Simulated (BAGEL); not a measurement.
# HF/STO-3G (density fitting with qzvpp-jkfit) run of C2H3Al (ethynylalumane)

What is the vertical singlet–triplet gap of C2H3Al (ethynylalumane) at HF/STO-3G (density fitting with qzvpp-jkfit)? 

Program for the calculation: BAGEL 1.2.2.

1 further run of the same task is left out (set aside as unsound or not needed). Runs told in other sessions of the task aren't counted.

## (1) Starting point

C2H3Al: 6 atoms, total charge 0, spin state singlet. As SMILES, `C#[C][AlH2]`. The shape is that of a PBE0-D4/def2-TZVP optimisation.

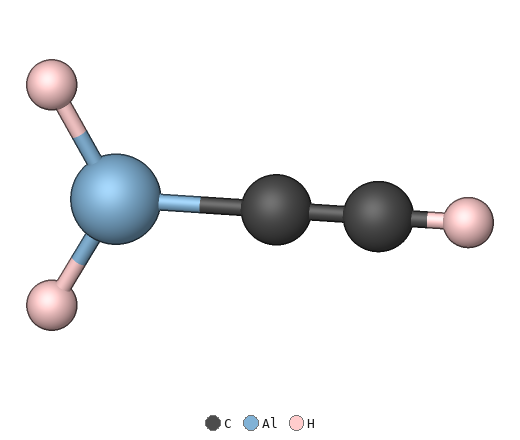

The structure, seen from a chosen angle (carbon dark grey, aluminium light blue, hydrogen pink).

## (2) A single-point energy at HF/STO-3G (density fitting with qzvpp-jkfit)

The input, input.json:

```json
{ "bagel" : [

{
  "title" : "molecule",
  "basis" : "sto-3g",
  "df_basis" : "qzvpp-jkfit",
  "angstrom" : true,
  "geometry" : [
    { "atom" : "C", "xyz" : [   -0.792800,   -1.637600,   -0.298100 ] },
    { "atom" : "C", "xyz" : [   -0.266100,   -0.564200,   -0.106200 ] },
    { "atom" : "Al", "xyz" : [    0.564800,    1.124200,    0.195000 ] },
    { "atom" : "H", "xyz" : [   -1.257000,   -2.583100,   -0.467400 ] },
    { "atom" : "H", "xyz" : [    1.356700,    1.804700,   -0.990500 ] },
    { "atom" : "H", "xyz" : [    0.436600,    1.792000,    1.621000 ] }
  ]
},
{
  "title" : "hf"
},
{
  "title" : "print",
  "file" : "orbitals.molden",
  "orbitals" : true
}

]}
```

Started as:

```
$ BAGEL_NUM_THREADS=1 BAGEL input.json > input.out
```

The program printed:

```text
* using 1 threads per process

  ===============================================================
  ===============================================================

  *** Geometry ***

  { "atom" : "C", "xyz" : [     -1.498175,     -3.094616,     -0.563327 ] },
  { "atom" : "C", "xyz" : [     -0.502856,     -1.066183,     -0.200689 ] },
  { "atom" : "Al", "xyz" : [      1.067317,      2.124430,      0.368497 ] },
  { "atom" : "H", "xyz" : [     -2.375386,     -4.881352,     -0.883258 ] },
  { "atom" : "H", "xyz" : [      2.563791,      3.410389,     -1.871774 ] },
  { "atom" : "H", "xyz" : [      0.825054,      3.386389,      3.063246 ] },

  Number of auxiliary basis functions:      332

  Since a DF basis is specified, we compute 2- and 3-index integrals:
    o Being stored without compression. Storage requirement is 0.001 GB

  Number of basis functions:       22
  Number of electrons      :       28

    * METHOD: MOLECULE                             0.07

  *** RHF ***

  === Nuclear Repulsion ===
    69.4104621829

      * DIIS with orbital gradients will be used.

  === RHF iteration (sto-3g) ===
      0       -315.44250651          0.01209516           0.00
      1       -315.47912200          0.00269168           0.00
      2       -315.48110268          0.00072417           0.00
      3       -315.48121218          0.00042840           0.00
      4       -315.48123255          0.00008984           0.00
      5       -315.48123548          0.00004709           0.00
      6       -315.48123672          0.00001200           0.00
      7       -315.48123679          0.00000163           0.00
      8       -315.48123679          0.00000017           0.00
      9       -315.48123679          0.00000004           0.00
     10       -315.48123679          0.00000002           0.00
     11       -315.48123679          0.00000000           0.00
    * SCF iteration converged.

    * Permanent dipole moment:
           (   -0.132562,    -0.269117,    -0.047901) a.u.

    * METHOD: HF                                   0.10

    * METHOD: PRINT                                0.00

  ===============================================================
```

Wall time 0.3 s (1 thread of Arm Neoverse V1, shared host).

## (3) The triplet, same level

The input, job.json:

```json
{ "bagel" : [

{
  "title" : "molecule",
  "basis" : "sto-3g",
  "df_basis" : "qzvpp-jkfit",
  "angstrom" : true,
  "geometry" : [
    { "atom" : "C", "xyz" : [      -0.792800,      -1.637600,      -0.298100 ] },
    { "atom" : "C", "xyz" : [      -0.266100,      -0.564200,      -0.106200 ] },
    { "atom" : "Al", "xyz" : [       0.564800,       1.124200,       0.195000 ] },
    { "atom" : "H", "xyz" : [      -1.257000,      -2.583100,      -0.467400 ] },
    { "atom" : "H", "xyz" : [       1.356700,       1.804700,      -0.990500 ] },
    { "atom" : "H", "xyz" : [       0.436600,       1.792000,       1.621000 ] }
  ]
},

{ "title" : "uhf", "nopen" : 2 },

{ "title" : "print", "file" : "orbitals.molden", "orbitals" : true }

]}
```

Started as:

```
$ BAGEL_NUM_THREADS=1 BAGEL job.json > job.out
```

The program printed:

```text
* using 1 threads per process

  ===============================================================
  ===============================================================

  *** Geometry ***

  { "atom" : "C", "xyz" : [     -1.498175,     -3.094616,     -0.563327 ] },
  { "atom" : "C", "xyz" : [     -0.502856,     -1.066183,     -0.200689 ] },
  { "atom" : "Al", "xyz" : [      1.067317,      2.124430,      0.368497 ] },
  { "atom" : "H", "xyz" : [     -2.375386,     -4.881352,     -0.883258 ] },
  { "atom" : "H", "xyz" : [      2.563791,      3.410389,     -1.871774 ] },
  { "atom" : "H", "xyz" : [      0.825054,      3.386389,      3.063246 ] },

  Number of auxiliary basis functions:      332

  Since a DF basis is specified, we compute 2- and 3-index integrals:
    o Being stored without compression. Storage requirement is 0.001 GB

  Number of basis functions:       22
  Number of electrons      :       28

    * METHOD: MOLECULE                             0.07

  *** Open-shell HF ***

  === Nuclear Repulsion ===
    69.4104621829

      * DIIS with orbital gradients will be used.

  === UHF iteration (sto-3g) ===
      0       -315.18222899          0.02502253           0.01
      1       -315.23667762          0.00988442           0.01
      2       -315.24931338          0.00469975           0.01
      3       -315.25280619          0.00236728           0.01
      4       -315.25464876          0.00136144           0.01
      5       -315.25523675          0.00074991           0.01
      6       -315.25552084          0.00023494           0.01
      7       -315.25553832          0.00013716           0.01
      8       -315.25554479          0.00008725           0.01
      9       -315.25554983          0.00003703           0.01
     10       -315.25555068          0.00001433           0.01
     11       -315.25555080          0.00000412           0.01
     12       -315.25555093          0.00000199           0.01
     13       -315.25555101          0.00000090           0.01
     14       -315.25555102          0.00000047           0.01
     15       -315.25555103          0.00000031           0.01
     16       -315.25555103          0.00000032           0.01
     17       -315.25555103          0.00000032           0.01
     18       -315.25555103          0.00000033           0.01
     19       -315.25555103          0.00000027           0.01
     20       -315.25555103          0.00000023           0.01
     21       -315.25555103          0.00000015           0.01
     22       -315.25555103          0.00000005           0.01
     23       -315.25555103          0.00000003           0.01
     24       -315.25555103          0.00000002           0.01
     25       -315.25555103          0.00000001           0.01
     26       -315.25555103          0.00000001           0.01
     27       -315.25555103          0.00000001           0.01
    * SCF iteration converged.

    * S^2 (UHF) is 2.0158

    * Permanent dipole moment:
           (    0.133702,     0.271922,     0.048539) a.u.

    * METHOD: UHF                                  0.31

    * METHOD: PRINT                                0.00

  ===============================================================
```

Wall time 0.5 s (1 thread of Arm Neoverse V1, shared host).

## (4) Outcome

At HF/STO-3G (density fitting with qzvpp-jkfit):

```
                                        quantity          value
                           singlet: total energy  -315.48124 Eh
                          singlet: dipole moment         0.77 D
                            singlet: HOMO energy       -8.05 eV
                            singlet: LUMO energy        7.66 eV
                          singlet: HOMO–LUMO gap       15.72 eV
                           triplet: total energy  -315.25555 Eh
                          triplet: dipole moment         0.78 D
                                   triplet: ⟨S²⟩          2.016
vertical energy of the triplet above the singlet       6.141 eV
```

What this shows: At this shape the triplet lies 6.14 eV (593 kJ/mol) above the singlet. In a minimal basis such a difference can be off by several eV, whatever the method.
